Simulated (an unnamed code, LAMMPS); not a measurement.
# Glassy 50P2O5-25K2O-25CaO (mol %) (76 atoms): where an added charge goes, part 3 of 5

Aim: add and remove one electron in glassy 50P2O5-25K2O-25CaO (mol %) (76 atoms), with atoms held and relaxed, and read trapping energy and localisation.

unnamed code; Kohn-Sham DFT, LDA, PAW (set soft_2), plane waves.

The cell: 16 P, 8 K, 4 Ca and 48 O. The quench rate of 8 K/ps is orders of magnitude faster than experiment. The starting topology of bonds comes from the classical model. Sampling is at Γ alone, for a cell whose shortest periodic width is 11 Å.

So far. Step 2 (Single point at the start): The r.m.s. force at the start is 1.3 eV/Å. Step 3 (Relaxation): The relaxation converged after 40 steps, 10.6 eV below its start, with a largest force component of 0.038 eV/Å.

### Step 5. An extra electron, atoms held

The electron count changes by one with the atoms held: a vertical process, on a uniform background, with spin and a narrow Fermi–Dirac smearing. Its energy against the neutral cell hangs on the program's zero of potential.

input.yaml reads:

```yaml
crystal:
  lattice:
    - [10.5067, 0.0, 0.0]
    - [0.0, 10.5067, 0.0]
    - [0.0, 0.0, 10.5067]
  atoms:
    [... the 76 atom lines of step 4 ...]
total_charge: -1
kpoints:
  mp_grid: { grid: [1, 1, 1] }
hamiltonian:
  xc: lda
scf:
  occupations: { method: fermi_dirac, width: 0.01 }
  lower_state_search: "off"
output:
  forces: true
  stress: true
  populations: true
  dos:
    method: { smearing: { sigma: 0.15 } }
    de: 0.1
    projected: { site_lists: { Ca: [Ca], K: [K], O: [O], P: [P] } }
  eigenvalues: true
  write_density: true
  write_potential: true
  volumetric_format: npy
magnetization:
  spin_polarized: true
  initial_magnetization: 1
```

Launch:

```sh
dft run input.yaml --threads 4 --pin off --max-ram 8192MiB --backend cpu --events-out ev --progress --plain --runs-dir out
```

Numbers of over 12 decimals in the logs are rounded to 6 here.

The program printed:

```text
[...]
Crystal: 76 atoms, lattice volume = 1159.842 Å³
Basis set: ecut = 420 eV, 22743 PW (Γ)
Bands: 317, of which v1, the nominal top of the filled ones, is band 241 counted from 1 (240 counted from 0)
Symmetry: 1 space group operations
[...]
k-points: 1
[...]
Starting moments: Σ|m| = 1 μB on 76 of 76 sites
[...]
SCF iter   1: F=—  HF=-57442.672709 eV  |F-HF|=—  |Δ(HF+E_count)|=         —  Δρ=4.59e-2 (↑4.40e-2 ↓4.59e-2)  dr2=2.28e2  dr2_m=3.16e-1  M=1.000 μB ∫|m|=1.050 μB  β_m=1.00  ethr=3.10e-3  ⟨swp⟩=11.0  Hψ=3749  notcnv=0  defer=90
[...]
spin=Collinear: Resta preconditioning applied to the charge; magnetization (m = ρ↑ − ρ↓) channel mixes plain (no charge-response kernel on spin).
SCF iter   2: F=—  HF=-57404.954380 eV  |F-HF|=—  |Δ(HF+E_count)|=         —  Δρ=2.73e-2 (↑2.56e-2 ↓2.73e-2)  dr2=7.05e1  dr2_m=2.68e-1  M=0.204 μB ∫|m|=0.338 μB  β_m=0.30  ethr=3.10e-3  ⟨swp⟩=4.0  Hψ=1251  notcnv=0  defer=138
[...]
spin=Collinear: Kerker preconditioning applied to the charge; magnetization (m = ρ↑ − ρ↓) channel mixes plain (no charge-response kernel on spin).
SCF iter   3: F=—  HF=-57397.558435 eV  |F-HF|=—  |Δ(HF+E_count)|=    7.40e0  Δρ=1.97e-2 (↑1.90e-2 ↓1.97e-2)  dr2=4.86e1  dr2_m=1.39e-1  M=0.295 μB ∫|m|=0.392 μB  β_m=0.30  ethr=3.10e-3  ⟨swp⟩=4.0  Hψ=1202  notcnv=0  defer=142
SCF iter   4: F=—  HF=-57386.036331 eV  |F-HF|=—  |Δ(HF+E_count)|=    1.15e1  Δρ=9.68e-3 (↑9.68e-3 ↓8.34e-3)  dr2=1.84e1  dr2_m=7.40e-2  M=0.506 μB ∫|m|=0.568 μB  β_m=0.30  ethr=3.10e-3  ⟨swp⟩=5.0  Hψ=1754  notcnv=0  defer=136
[...]
SCF iter  10: F=—  HF=-57378.995084 eV  |F-HF|=—  |Δ(HF+E_count)|=   6.05e-2  Δρ=1.25e-3 (↑1.25e-3 ↓1.19e-3)  dr2=1.77e-1  dr2_m=1.98e-3  M=0.871 μB ∫|m|=0.889 μB  β_m=0.30  ethr=8.23e-5  ⟨swp⟩=5.0  Hψ=727  notcnv=0  defer=144
[...]
spin-set hold released at iteration 10 (site moments contracting): the magnetisation degrees of freedom join the quasi-Newton model from the next iteration; the mixer history was flushed
SCF iter  11: F=—  HF=-57378.993559 eV  |F-HF|=—  |Δ(HF+E_count)|=   1.53e-3  Δρ=8.89e-4 (↑8.79e-4 ↓8.89e-4)  dr2=1.45e-1  dr2_m=1.13e-3  M=0.900 μB ∫|m|=0.919 μB  β_m=0.63  ethr=3.68e-5  ⟨swp⟩=5.5  Hψ=688  notcnv=0  defer=141
[...]
SCF iter  13: F=—  HF=-57378.960952 eV  |F-HF|=—  |Δ(HF+E_count)|=   9.23e-3  Δρ=2.68e-4 (↑2.68e-4 ↓2.61e-4)  dr2=3.97e-3  dr2_m=7.47e-5  M=0.973 μB ∫|m|=1.004 μB  β_m=0.73  ethr=8.08e-6  ⟨swp⟩=5.5  Hψ=1098  notcnv=0  defer=145
[...]
SCF iter  19: F=—  HF=-57378.962037 eV  |F-HF|=—  |Δ(HF+E_count)|=   2.23e-7  Δρ=1.57e-6 (↑1.57e-6 ↓1.53e-6)  dr2=1.04e-7  dr2_m=1.90e-10  M=0.965 μB ∫|m|=0.994 μB  β_m=0.70  ethr=7.33e-11  ⟨swp⟩=3.5  Hψ=928  notcnv=0  defer=136
SCF iter  20: F=-57378.962037 eV  HF=-57378.962037 eV  |F-HF|=1.60e-9  |Δ(HF+E_count)|=   4.09e-9  Δρ=5.09e-7 (↑5.09e-7 ↓5.06e-7)  dr2=1.46e-8  dr2_m=8.77e-11  M=0.965 μB ∫|m|=0.994 μB  ethr=2.08e-11  ⟨swp⟩=45.5  Hψ=8359  notcnv=0
SCF 1 converged in 20 iterations: F = -57378.962037 eV  dr2 = 1.46e-8
[...]
SCF converged after 20 iterations
Magnetization: 0.9654 μB (240.9827 up, 240.0173 down)
Absolute magnetization: 0.9959 μB (∫|ρ↑−ρ↓|, with the PAW one-centre terms)
[...]
Per-site moments (μB) at R_I (Å): [(0.00183228, 0.613811), (0.000946942, 0.617065), (0.00441659, 0.609307), (0.000683534, 0.616439), (0.000568142, 0.612369), [...]
Free energy (F): -57378.962037 eV
[...]
Internal energy: -57378.960291 eV  (E = F + TS)
E sigma→0 (E₀):  -57378.961164 eV
Entropy (-TS):   -0.001746 eV (-0.023 meV/atom)
Fermi energy:    7.030810 eV
[...]
Σ components = -57378.962037   (vs F -57378.962037, Δ=0.00e0)
--- Forces (eV/Å), atoms counted from 1 ---
  atom   1  P      0.16240192     0.03628683     0.11923204
  atom   2  P      0.00379271     0.06217814     0.07000585
  atom   3  P     -0.28814179     0.11374546     0.19513633
  atom   4  P     -0.02106138    -0.13019237     0.10298920
[...]
atom  76  O      0.02197446     0.12112671    -0.06541333
  max |Σ_I F_I| component: 1.01e-4 eV/Å
--- Stress (GPa, compression-positive) ---
       -0.890659      -0.730009      -0.517185
       -0.730009      -1.219230       0.959290
       -0.517185       0.959289      -2.107447
  P = ⅓ Tr σ = -1.4058 GPa (-14.058 kbar)
--- Band table (eV) ---
[...]
--- Löwdin populations: 76 sites ---
  site symbol       q [e]    m [muB]
     0      P      2.9036     0.0075
     1      P      2.9179     0.0011
     2      P      2.8770     0.0193
[...]
75      O      6.7267     0.0061
  spilling = 0.015939 (of n_electrons = 481.000000)
```

It took 24 s on 4 threads of Intel Xeon 6975P-C (Granite Rapids), shared host; peak memory 2.1 GiB; 91 s of CPU time.

An extra electron, atoms held: the energy stands 7.01 eV above that of the reference, with a moment of 0.97 μB.

The levels nearest the highest filled one (over half full), pooled over k-points and spins:

```csv
level less the highest filled one (eV),occupation
-3.91,1
-3.65,1
-3.65,1
0,0.983
0.0808,0.017
1.08,0
1.19,0
1.21,0
```

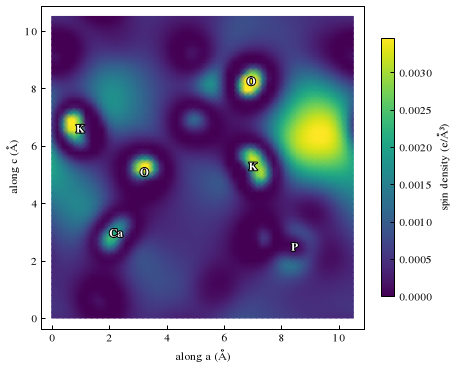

Spin density in the ac plane at fractional y = 0.691, with atoms of P and K and Ca and O within 0.2 Å of it. The map starts off the cell's origin, so that atoms lie inside it.

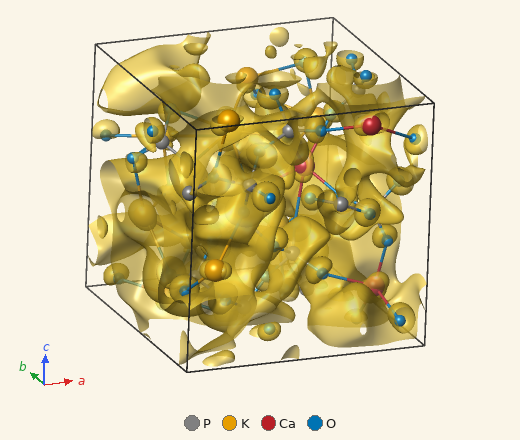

Surface of spin density = 8.3e-4 e/Å³, which holds about 70 % of the integral of its size. Bonds to atoms that aren't drawn are left out.

### Step 6. An extra electron, atoms relaxed

The atoms now respond to the charge; the energy gained comes from screening by the atoms, from trapping if the charge localises, and from any strain left in the reference.

input.yaml, the sections that differ from step 5:

```yaml
output:
  forces: true
relax:
  f_tol: 0.05
  max_steps: 90
# crystal, total_charge, kpoints, hamiltonian, scf, magnetization: as in step 5
```

The program printed:

```text
[...]
Crystal: 76 atoms, lattice volume = 1159.842 Å³
Basis set: ecut = 420 eV, 22743 PW (Γ)
Bands: 317, of which v1, the nominal top of the filled ones, is band 241 counted from 1 (240 counted from 0)
Symmetry: 1 space group operations
[...]
k-points: 1
[...]
Starting moments: Σ|m| = 1 μB on 76 of 76 sites
[...]
SCF iter   1: F=—  HF=-57442.672710 eV  |F-HF|=—  |Δ(HF+E_count)|=         —  Δρ=4.59e-2 (↑4.40e-2 ↓4.59e-2)  dr2=2.28e2  dr2_m=3.16e-1  M=1.000 μB ∫|m|=1.050 μB  β_m=1.00  ethr=3.10e-3  ⟨swp⟩=11.0  Hψ=3749  notcnv=0  defer=90
[...]
SCF iter   4: F=—  HF=-57386.036324 eV  |F-HF|=—  |Δ(HF+E_count)|=    1.15e1  Δρ=9.68e-3 (↑9.68e-3 ↓8.34e-3)  dr2=1.84e1  dr2_m=7.40e-2  M=0.506 μB ∫|m|=0.568 μB  β_m=0.30  ethr=3.10e-3  ⟨swp⟩=5.0  Hψ=1754  notcnv=0  defer=136
[...]
SCF iter  10: F=—  HF=-57378.995077 eV  |F-HF|=—  |Δ(HF+E_count)|=   6.04e-2  Δρ=1.25e-3 (↑1.25e-3 ↓1.19e-3)  dr2=1.77e-1  dr2_m=1.98e-3  M=0.871 μB ∫|m|=0.889 μB  β_m=0.30  ethr=8.23e-5  ⟨swp⟩=5.0  Hψ=727  notcnv=0  defer=144
[...]
SCF iter  16: F=-57378.962032 eV  HF=-57378.962033 eV  |F-HF|=9.85e-7  |Δ(HF+E_count)|=   1.11e-5  Δρ=1.75e-5 (↑1.68e-5 ↓1.75e-5)  dr2=1.36e-5  dr2_m=6.92e-8  M=0.966 μB ∫|m|=0.995 μB  ethr=1.30e-8  ⟨swp⟩=5.5  Hψ=1795  notcnv=0
SCF 1 converged in 16 iterations: F = -57378.962032 eV  dr2 = 1.36e-5
[...]
relax step   1: F+E_penalty+E_count = -57378.96203184 eV  Δ(F+E_penalty+E_count) = +0.000e0 eV  max|allowed force component| = 2.882e-1 eV/Å  Δτ_max = 0.0000 Å  (16 SCF iters, dr2 threshold 6.25e-5 eV, accepted)
[... from here on, the SCF cycles and remarks between the steps are left out ...]
relax step   2: F+E_penalty+E_count = -57378.99585370 eV  Δ(F+E_penalty+E_count) = -3.382e-2 eV  max|allowed force component| = 1.959e-1 eV/Å  Δτ_max = 0.1173 Å  (7 SCF iters, dr2 threshold 5.19e-6 eV, accepted)
relax step   3: F+E_penalty+E_count = -57379.02054909 eV  Δ(F+E_penalty+E_count) = -2.470e-2 eV  max|allowed force component| = 1.407e-1 eV/Å  Δτ_max = 0.0477 Å  (9 SCF iters, accepted)
relax step   4: F+E_penalty+E_count = -57378.91194914 eV  Δ(F+E_penalty+E_count) = +1.086e-1 eV  max|allowed force component| = 9.042e-1 eV/Å  Δτ_max = 0.2000 Å  (8 SCF iters, dr2 threshold 9.15e-6 eV, rejected (line search))
relax step   5: F+E_penalty+E_count = -57379.04558713 eV  Δ(F+E_penalty+E_count) = -2.504e-2 eV  max|allowed force component| = 1.218e-1 eV/Å  Δτ_max = 0.0871 Å  (10 SCF iters, accepted)
relax step   6: F+E_penalty+E_count = -57379.05269784 eV  Δ(F+E_penalty+E_count) = -7.111e-3 eV  max|allowed force component| = 2.382e-1 eV/Å  Δτ_max = 0.0325 Å  (7 SCF iters, dr2 threshold 7.65e-6 eV, accepted)
relax step   7: F+E_penalty+E_count = -57379.08463958 eV  Δ(F+E_penalty+E_count) = -3.194e-2 eV  max|allowed force component| = 4.825e-1 eV/Å  Δτ_max = 0.1088 Å  (7 SCF iters, dr2 threshold 4.25e-5 eV, accepted)
relax step   8: F+E_penalty+E_count = -57379.14750908 eV  Δ(F+E_penalty+E_count) = -6.287e-2 eV  max|allowed force component| = 1.574e0 eV/Å  Δτ_max = 0.1947 Å  (7 SCF iters, dr2 threshold 1.00e-4 eV, accepted)
relax step   9: F+E_penalty+E_count = -57379.23479601 eV  Δ(F+E_penalty+E_count) = -8.729e-2 eV  max|allowed force component| = 2.010e0 eV/Å  Δτ_max = 0.1940 Å  (6 SCF iters, dr2 threshold 1.00e-4 eV, accepted)
relax step  10: F+E_penalty+E_count = -57378.98768139 eV  Δ(F+E_penalty+E_count) = +2.471e-1 eV  max|allowed force component| = 3.880e0 eV/Å  Δτ_max = 0.1950 Å  (7 SCF iters, dr2 threshold 1.00e-4 eV, rejected (line search))
relax step  11: F+E_penalty+E_count = -57379.56916567 eV  Δ(F+E_penalty+E_count) = -3.344e-1 eV  max|allowed force component| = 8.489e-1 eV/Å  Δτ_max = 0.0975 Å  (10 SCF iters, accepted)
relax step  12: F+E_penalty+E_count = -57379.67243428 eV  Δ(F+E_penalty+E_count) = -1.033e-1 eV  max|allowed force component| = 1.352e0 eV/Å  Δτ_max = 0.0975 Å  (7 SCF iters, dr2 threshold 1.00e-4 eV, accepted)
relax step  13: F+E_penalty+E_count = -57379.81643540 eV  Δ(F+E_penalty+E_count) = -1.440e-1 eV  max|allowed force component| = 4.057e-1 eV/Å  Δτ_max = 0.1500 Å  (6 SCF iters, dr2 threshold 1.00e-4 eV, accepted)
relax step  14: F+E_penalty+E_count = -57379.90029323 eV  Δ(F+E_penalty+E_count) = -8.386e-2 eV  max|allowed force component| = 4.409e-1 eV/Å  Δτ_max = 0.1359 Å  (7 SCF iters, dr2 threshold 1.48e-5 eV, accepted)
relax step  15: F+E_penalty+E_count = -57379.96055849 eV  Δ(F+E_penalty+E_count) = -6.027e-2 eV  max|allowed force component| = 2.726e-1 eV/Å  Δτ_max = 0.0912 Å  (7 SCF iters, dr2 threshold 1.75e-5 eV, accepted)
relax step  16: F+E_penalty+E_count = -57379.92305909 eV  Δ(F+E_penalty+E_count) = +3.750e-2 eV  max|allowed force component| = 8.274e-1 eV/Å  Δτ_max = 0.2000 Å  (7 SCF iters, dr2 threshold 2.84e-5 eV, rejected (line search))
relax step  17: F+E_penalty+E_count = -57380.02060762 eV  Δ(F+E_penalty+E_count) = -6.005e-2 eV  max|allowed force component| = 1.963e-1 eV/Å  Δτ_max = 0.0975 Å  (10 SCF iters, accepted)
relax step  18: F+E_penalty+E_count = -57380.03653483 eV  Δ(F+E_penalty+E_count) = -1.593e-2 eV  max|allowed force component| = 2.666e-1 eV/Å  Δτ_max = 0.0778 Å  (7 SCF iters, dr2 threshold 1.47e-5 eV, accepted)
relax step  19: F+E_penalty+E_count = -57380.05401336 eV  Δ(F+E_penalty+E_count) = -1.748e-2 eV  max|allowed force component| = 2.366e-1 eV/Å  Δτ_max = 0.1269 Å  (6 SCF iters, dr2 threshold 3.69e-5 eV, accepted)
relax step  20: F+E_penalty+E_count = -57380.07312005 eV  Δ(F+E_penalty+E_count) = -1.911e-2 eV  max|allowed force component| = 1.677e-1 eV/Å  Δτ_max = 0.1929 Å  (6 SCF iters, dr2 threshold 4.41e-5 eV, accepted)
relax step  21: F+E_penalty+E_count = -57380.08745842 eV  Δ(F+E_penalty+E_count) = -1.434e-2 eV  max|allowed force component| = 2.006e-1 eV/Å  Δτ_max = 0.1974 Å  (7 SCF iters, dr2 threshold 1.41e-5 eV, accepted)
relax step  22: F+E_penalty+E_count = -57380.10156276 eV  Δ(F+E_penalty+E_count) = -1.410e-2 eV  max|allowed force component| = 1.372e-1 eV/Å  Δτ_max = 0.0761 Å  (6 SCF iters, dr2 threshold 2.02e-5 eV, accepted)
relax step  23: F+E_penalty+E_count = -57380.11061915 eV  Δ(F+E_penalty+E_count) = -9.056e-3 eV  max|allowed force component| = 1.388e-1 eV/Å  Δτ_max = 0.0614 Å  (6 SCF iters, dr2 threshold 8.80e-6 eV, accepted)
relax step  24: F+E_penalty+E_count = -57380.11747673 eV  Δ(F+E_penalty+E_count) = -6.858e-3 eV  max|allowed force component| = 1.204e-1 eV/Å  Δτ_max = 0.1072 Å  (7 SCF iters, dr2 threshold 9.01e-6 eV, accepted)
relax step  25: F+E_penalty+E_count = -57380.12224177 eV  Δ(F+E_penalty+E_count) = -4.765e-3 eV  max|allowed force component| = 1.054e-1 eV/Å  Δτ_max = 0.0614 Å  (6 SCF iters, dr2 threshold 1.09e-5 eV, accepted)
relax step  26: F+E_penalty+E_count = -57380.12614473 eV  Δ(F+E_penalty+E_count) = -3.903e-3 eV  max|allowed force component| = 1.074e-1 eV/Å  Δτ_max = 0.0516 Å  (6 SCF iters, dr2 threshold 8.37e-6 eV, accepted)
relax step  27: F+E_penalty+E_count = -57380.12932301 eV  Δ(F+E_penalty+E_count) = -3.178e-3 eV  max|allowed force component| = 1.004e-1 eV/Å  Δτ_max = 0.0285 Å  (6 SCF iters, dr2 threshold 8.85e-6 eV, accepted)
relax step  28: F+E_penalty+E_count = -57380.13252157 eV  Δ(F+E_penalty+E_count) = -3.199e-3 eV  max|allowed force component| = 8.228e-2 eV/Å  Δτ_max = 0.0275 Å  (5 SCF iters, dr2 threshold 8.82e-6 eV, accepted)
relax step  29: F+E_penalty+E_count = -57380.13499201 eV  Δ(F+E_penalty+E_count) = -2.470e-3 eV  max|allowed force component| = 6.995e-2 eV/Å  Δτ_max = 0.0359 Å  (6 SCF iters, dr2 threshold 4.54e-6 eV, accepted)
relax step  30: F+E_penalty+E_count = -57380.13687663 eV  Δ(F+E_penalty+E_count) = -1.885e-3 eV  max|allowed force component| = 7.999e-2 eV/Å  Δτ_max = 0.0243 Å  (6 SCF iters, dr2 threshold 3.28e-6 eV, accepted)
relax step  31: F+E_penalty+E_count = -57380.13837637 eV  Δ(F+E_penalty+E_count) = -1.500e-3 eV  max|allowed force component| = 4.662e-2 eV/Å  Δτ_max = 0.0122 Å  (5 SCF iters, dr2 threshold 4.62e-6 eV, accepted)
relax step  32: F+E_penalty+E_count = -57380.13837684 eV  Δ(F+E_penalty+E_count) = -4.714e-7 eV  max|allowed force component| = 4.667e-2 eV/Å  Δτ_max = 0.0000 Å  (4 SCF iters, accepted)
SCF converged after 4 iterations
Magnetization: 1.0000 μB (241.0000 up, 240.0000 down)
Absolute magnetization: 1.0418 μB (∫|ρ↑−ρ↓|, with the PAW one-centre terms)
[...]
Per-site moments (μB) at R_I (Å): [(-1.25330896064375e-5, 0.613329), (1.248850958486483e-6, 0.613885), (0.00162869, 0.612908), (2.4510996681141108e-6, 0.616028), (1.196779619254116e-5, 0.612599), [...]
Free energy (F): -57380.138377 eV
[...]
Internal energy: -57380.138377 eV  (E = F + TS)
E sigma→0 (E₀):  -57380.138377 eV
Fermi energy:    4.287488 eV
[...]
Σ components = -57380.138377   (vs F -57380.138377, Δ=0.00e0)
--- Forces (eV/Å), atoms counted from 1 ---
  atom   1  P     -0.00038103     0.01980475    -0.00957646
  atom   2  P      0.02371353     0.00122854    -0.01276956
  atom   3  P     -0.01392853     0.00148668     0.00342800
  atom   4  P     -0.00007049     0.01578854    -0.00821663
[...]
atom  76  O     -0.02191311    -0.00988272     0.01612277
  max |Σ_I F_I| component: 8.99e-5 eV/Å
--- Relaxed structure (32 steps of the walk, 29 accepted, 0 SCFs on fresh bases) ---
  F+E_penalty+E_count = -57380.13837684 eV   max|allowed force component| = 4.667e-2 eV/Å
  atoms:
    - { symbol: P, position: [0.00406915, 0.111643, 0.713917] }
    - { symbol: P, position: [0.959510, 0.898994, 0.148229] }
    - { symbol: P, position: [0.204891, 0.361201, 0.226134] }
    - { symbol: P, position: [0.885375, 0.475089, 0.892602] }
[...]
- { symbol: O, position: [0.524002, 0.463050, 0.175751] }
```

Elapsed: 3.9 min, on 4 threads; peak memory 2 GiB.

The relaxation converged after 32 steps, 1.18 eV below its start, with a largest force component of 0.047 eV/Å.

An extra electron, atoms relaxed: the energy stands 5.84 eV above that of the reference, with a moment of 1.00 μB.

(Continued in part 4 of 5.)

[Logs are printed without paths, hosts, clocks, repeated set-up lines and the standing remarks that a program may print on its own settings, such as how far it seeks lower states.]

[Hosts, paths, dates, database ids (printed as entryN), source tags and the programs' standing remarks are cut or masked in the printed files.]
